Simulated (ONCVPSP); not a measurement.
# Pseudopotential generation for aluminium: ONCV, PBEsol

Do these settings give a usable potential? It is generated, then checked for transferability, scattering, ghosts and hardness.

Method: ONCVPSP 4.0.1.1 (patched build), PBEsol, scalar-relativistic.

## 1. The design

Typed settings, in words:

| Quantity | Value |
| --- | --- |
| element | aluminium (Al, Z = 13) |
| type | optimised norm-conserving Vanderbilt (ONCV) |
| frozen core | [He] |
| valence charge | 11 |
| reference configuration | 2s2 2p6 3s2 3p1 |
| partial waves | 2s+3s: rc 0.85 bohr, ncon 5, nbas 8, qcut 12.1 1/bohr, 2 projectors; 2p+3p: rc 1.25 bohr, ncon 3, nbas 8, qcut 10.8 1/bohr, 2 projectors; d scattering state at 0.45 Ha: rc 0.85 bohr, ncon 4, nbas 7, qcut 9.7 1/bohr, local |
| local potential | the d channel |
| core correction | not asked for |

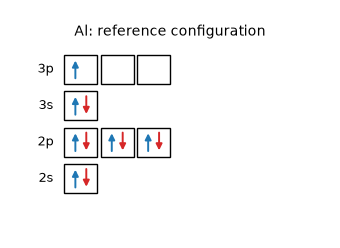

The outer shells as boxes. The arrows follow Hund's rule for the drawing; the calculation itself is spin-unpolarised.

The nodes and maxima of the atom's own shells, from an earlier all-electron run, set the scale for the radii.

All-electron outer shells of the reference configuration (PBEsol, scalar-relativistic, ld1.x):

```
shell  level (eV)  outermost node (bohr)  outermost maximum (bohr)
   1s    -1507.83                      –                      0.08
   2s     -107.85                   0.16                      0.50
   2p      -69.54                      –                      0.43
   3s       -7.71                   0.80                      2.09
   3p       -2.69                   0.82                      2.64
```

## 2. Generation

The input, Al.dat:

```
# ATOM AND REFERENCE CONFIGURATION
# atsym  z   nc   nv     iexc    psfile
  Al 13.00    1    4  -116133      upf
#
#   n    l    f
    1    0    2.00
    2    0    2.00
    2    1    6.00
    3    0    2.00
    3    1    1.00
#
# PSEUDOPOTENTIAL AND OPTIMIZATION
# lmax
    2
#
#   l,   rc,      ep,       ncon, nbas, qcut
    0    0.85    0.00    5    8   12.10
    1    1.25    0.00    3    8   10.80
    2    0.85    0.45    4    7    9.70
#
# LOCAL POTENTIAL
# lloc, lpopt,  rc(5),   dvloc0
    2    5    0.85    0.00
#
# VANDERBILT-KLEINMAN-BYLANDER PROJECTORs
# l, nproj, debl
    0    2    3.80
    1    2    3.80
    2    0    2.10
#
# MODEL CORE CHARGE
# icmod, fcfact, rcfact
    0    0.00    0.00
#
# LOG DERIVATIVE ANALYSIS
# epsh1, epsh2, depsh
   -5.00    5.00    0.04
#
# OUTPUT GRID
# rlmax, drl
    6.00    0.01
#
# TEST CONFIGURATIONS
# ncnf
    4
# nvcnf
#   n    l    f
    4
    2    0    2.00
    2    1    6.00
    3    0    2.00
    3    1    0.00
#
    4
    2    0    2.00
    2    1    6.00
    3    0    1.00
    3    1    0.00
#
    4
    2    0    2.00
    2    1    6.00
    3    0    0.00
    3    1    0.00
#
    4
    2    0    2.00
    2    1    6.00
    3    0    1.00
    3    1    2.00
#
```

Launch:

```bash
$ oncvpsp.x < Al.dat > Al.out
```

Output in Al.out (without the consistency checks and plot data):

```text
ONCVPSP  (Optimized Norm-Conservinng Vanderbilt PSeudopotential)
scalar-relativistic version 4.0.1.1, modified

#   n    l    f        energy (Ha)
    1    0    2.00    -5.5411865E+01
    2    0    2.00    -3.9633103E+00
    2    1    6.00    -2.5555277E+00
    3    0    2.00    -2.8352285E-01
    3    1    1.00    -9.8840271E-02

Reference configufation results
  iterations    25
  all-electron total energy (Ha)   -2.42196117D+02

Begin loop to  construct optimized pseudo wave functions
and semi-local pseudopoentials for all angular momenta

Calculating optimized projector #   1

 for l=   0

    Fraction of norm inside rc  0.817468
    Optimizing pswf for qcut=  12.12 a_B^-1,  ecut=  73.39 Ha
    Residual kinetic energy error=  4.36D-04 Ha

    Energy error per electron        Cutoff
         Ha          eV             Ha
         0.01000     0.27211       46.35
         0.00100     0.02721       66.46
         0.00010     0.00272      184.70
         0.00001     0.00027      234.54

Calculating optimized projector #   2

 for l=   0

    Fraction of norm inside rc  0.029737
    Optimizing pswf for qcut=  12.12 a_B^-1,  ecut=  73.39 Ha
    Residual kinetic energy error=  6.40D-05 Ha

    Energy error per electron        Cutoff
         Ha          eV             Ha
         0.01000     0.27211       13.62
         0.00100     0.02721       49.58
         0.00010     0.00272       70.06
         0.00001     0.00027      127.34

Calculating optimized projector #   1

 for l=   1

    Fraction of norm inside rc  0.958997
    Optimizing pswf for qcut=  10.80 a_B^-1,  ecut=  58.36 Ha
    Residual kinetic energy error=  8.73D-06 Ha

    Energy error per electron        Cutoff
         Ha          eV             Ha
         0.01000     0.27211       39.50
         0.00100     0.02721       46.74
         0.00010     0.00272       52.37
         0.00001     0.00027       59.19

Calculating optimized projector #   2

 for l=   1

    Fraction of norm inside rc  0.027722
    Optimizing pswf for qcut=  10.80 a_B^-1,  ecut=  58.36 Ha
    Residual kinetic energy error=  3.79D-06 Ha

    Energy error per electron        Cutoff
         Ha          eV             Ha
         0.01000     0.27211       30.08
         0.00100     0.02721       40.93
         0.00010     0.00272       49.03
         0.00001     0.00027       55.58

   Wellstate for l =  2  n =  3
     eigenvalue =   0.4500
     asymptotic potential =   0.9500
     half-point radius =  3.7112

Calculating optimized projector #   1

 for l=   2

    Fraction of norm inside rc  0.010027
    Optimizing pswf for qcut=   9.71 a_B^-1,  ecut=  47.16 Ha
    Residual kinetic energy error=  1.06D-04 Ha

    Energy error per electron        Cutoff
         Ha          eV             Ha
         0.01000     0.27211       11.26
         0.00100     0.02721       27.98
         0.00010     0.00272       47.66
         0.00001     0.00027      178.80

Construct Vanderbilt / Kleinmman-Bylander projectors

B matrix Hermiticity error, ll=   0
   1   2    3.1138E-04

  Orthonormal projector coefficients  2.5705E+01  4.9872E+00

B matrix Hermiticity error, ll=   1
   1   2    1.2344E-04

  Orthonormal projector coefficients -5.7001E+00 -2.9933E+00

Pseudoatom total energy  -77.255690

Diagnostic tests using Vanderbilt-Kleinman-Bylander pseudopotentials
  1 or more projectors used as specified by nproj input data

   l    rcore       rmatch      e in        delta e   norm test  slope test

   0   0.8539814   0.8799101  -3.9633103  -0.0000179   1.0001459   1.0001653
   0   0.8539814   0.8799101  -0.2835229   0.0000099   1.0000922   1.0000797

   1   1.2523311   1.2903546  -2.5555277  -0.0000314   1.0000934   1.0000853
   1   1.2523311   1.2903546  -0.0988403   0.0000011   1.0000025   1.0000397

   2   0.8539814   0.8799101   0.4500000   0.0000504   1.0000024   1.0000024

 Testing for bound ghosts
   n   l    E NL Schr. Eq   E Basis Diag.   E Cutoff

   1   0       -3.963328       -3.962824    359.98
   2   0       -0.283513        0.419879    359.98

   2   1       -2.555559       -2.555359    193.82
   3   1       -0.098839        0.126750    193.82

 Testing for highly-localized positive-energy ghosts
       l    <radius>/rc     E Basis Diag.   E Cutoff

Test configuration 0

   n   l     f        eae           eps        diff
   1   0  2.0000  -55.41186529
   2   0  2.0000   -3.96331035   -3.96332820   -1.79D-05
   2   1  6.0000   -2.55552771   -2.55555910   -3.14D-05
   3   0  2.0000   -0.28352285   -0.28351293    9.93D-06
   3   1  1.0000   -0.09884027   -0.09883914    1.13D-06

    Total energies and differences
      AE_ref= -2.42196117D+02  AE_tst= -2.42196117D+02  dif=  0.00D+00
      PS_ref= -7.72556896D+01  PS_tst= -7.72556896D+01  dif=  3.98D-13
      PSP excitation error= -3.98D-13

Test configuration 1

   n   l     f        eae           eps        diff
   1   0  2.0000  -55.72368339
   2   0  2.0000   -4.26961474   -4.26924450    3.70D-04
   2   1  6.0000   -2.86222184   -2.86112293    1.10D-03
   3   0  2.0000   -0.54295255   -0.54292796    2.46D-05

    Total energies and differences
      AE_ref= -2.42196117D+02  AE_tst= -2.41985320D+02  dif=  2.11D-01
      PS_ref= -7.72556896D+01  PS_tst= -7.70448986D+01  dif=  2.11D-01
      PSP excitation error=  6.11D-06

Test configuration 2

   n   l     f        eae           eps        diff
   1   0  2.0000  -56.18811980
   2   0  2.0000   -4.72014152   -4.72093850   -7.97D-04
   2   1  6.0000   -3.31272871   -3.31120700    1.52D-03
   3   0  1.0000   -0.86914416   -0.86922941   -8.52D-05

    Total energies and differences
      AE_ref= -2.42196117D+02  AE_tst= -2.41280807D+02  dif=  9.15D-01
      PS_ref= -7.72556896D+01  PS_tst= -7.63403485D+01  dif=  9.15D-01
      PSP excitation error= -3.07D-05

Test configuration 3

psatom: WARNING lschvkbb convergence error n,l,iter=   3   1   4
ea(ii),et,emin,emax -1.068873E-01 -1.175760E-01 -1.175760E-01 -1.175760E-01
run_config: WARNING for fully non-local PS atom, stg. 1
 WARNING no output for configuration 4

Test configuration 4

   n   l     f        eae           eps        diff
   1   0  2.0000  -55.48069377
   2   0  2.0000   -4.03044395   -4.03156586   -1.12D-03
   2   1  6.0000   -2.62216816   -2.62323045   -1.06D-03
   3   0  1.0000   -0.31350631   -0.31352173   -1.54D-05
   3   1  2.0000   -0.12214387   -0.12214959   -5.71D-06

    Total energies and differences
      AE_ref= -2.42196117D+02  AE_tst= -2.42007998D+02  dif=  1.88D-01
      PS_ref= -7.72556896D+01  PS_tst= -7.70675660D+01  dif=  1.88D-01
      PSP excitation error= -4.53D-06
```

It took 3.4 s on 1 thread of Neoverse-V1, shared host.

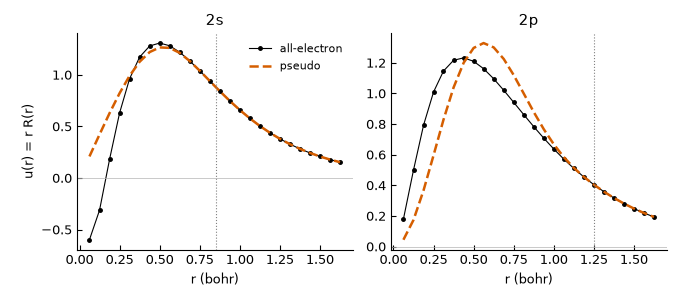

Bound waves of the atom and their pseudo partners (2s, 2p), with the matching radii dotted. The curves join 26 sampled radii.

## 3. Transferability, from the output's test configurations

1 test gave no usable energy difference (2s2 2p6 3s0 3p0).

Excitation and ionisation energies from 2s2 2p6 3s2 3p1, with the error of the potential.

```csv
valence configuration,charge,ΔE all-electron (eV),error AE − PS (meV)
2s2 2p6 3s2 3p0,+1,5.736,+0.2
2s2 2p6 3s1 3p0,+2,24.907,-0.8
2s2 2p6 3s1 3p2,0,5.119,-0.1
```

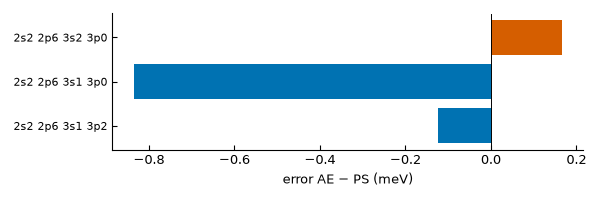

Error of the potential in each test configuration.

## 4. Does it scatter like the atom?

Taken from the files of the generation run. The phase is arctan(r·R′/R) of the radial function R, unwrapped, with energies in Ha. A pole is an energy at which the radial function vanishes at the test radius. The pseudo phase is shifted by a multiple of π to meet the all-electron one at the reference energy. Levels narrower than the energy grid can be missing from the poles. The last column is the largest difference on the grid between −0.5 and +0.5 Ha.

| channel | radius (bohr) | reference (Ha) | poles AE | poles PS | window around the reference with phases within 0.05 rad (Ha) | largest difference near zero (rad) |
| --- | --- | --- | --- | --- | --- | --- |
| s | 0.86 | -0.28 | -1.34 | -1.34 | the whole range | 0.000 |
| p | 1.27 | -0.10 | -2.21 | -2.21 | the whole range | 0.000 |
| d | 0.86 | 0.45 | none | none | the whole range | 0.000 |

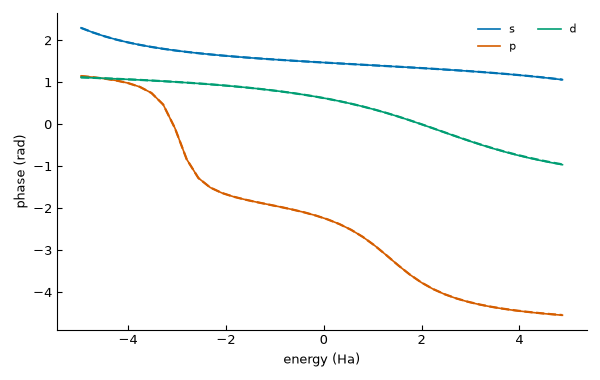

Phases by channel: all-electron solid, pseudo dashed.

## 5. Convergence and ghost test

From the same output: the cutoffs (Ha) at which the residual kinetic energy of the hardest occupied pseudo-wave falls to 1 and 0.1 mHa per electron are 66 Ha and 185 Ha.

The program's own ghost test: no bound ghost flagged; no localised positive-energy state flagged.

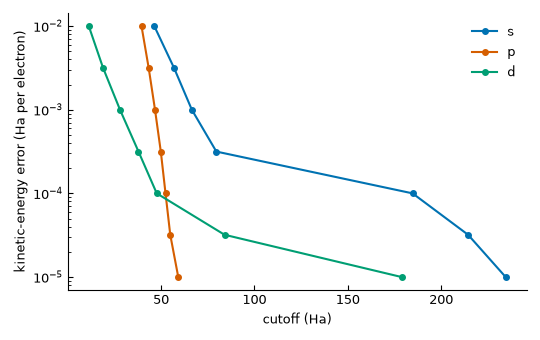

Convergence profile of the first projector's wave in each channel.

## 6. Summary of results

| quantity | value |
| --- | --- |
| cutoffs for 1 and 0.1 mHa per electron, occupied waves | 66 Ha and 185 Ha |
| bound ghosts | none found |
| GHOST(+) flags | none at low energy |
| largest test error (AE − PS) | -0.8 meV, for 2s2 2p6 3s1 3p0 (1 test unsolved) |
| largest phase difference near zero energy, channels read | 0.000 rad |

In words: The worst unpolarised test, 2s2 2p6 3s1 3p0, is off by 0.8 meV on 24.9 eV; by total energies transferability rates as very good where solved. Of the tests 1 gave no usable energy difference, which is a warning in itself. By its cutoff, 66 Ha for the looser tolerance, it is very hard. The tighter tolerance needs 185 Ha, and converged work needs a cutoff nearer that. At the looser tolerance the 2s wave is the slowest; 3s needs 50 Ha. No bound ghost shows below the valence levels. Near zero energy the phases of the channels with partial waves agree within 0.001 rad. All of this concerns the isolated atom, not yet a solid.
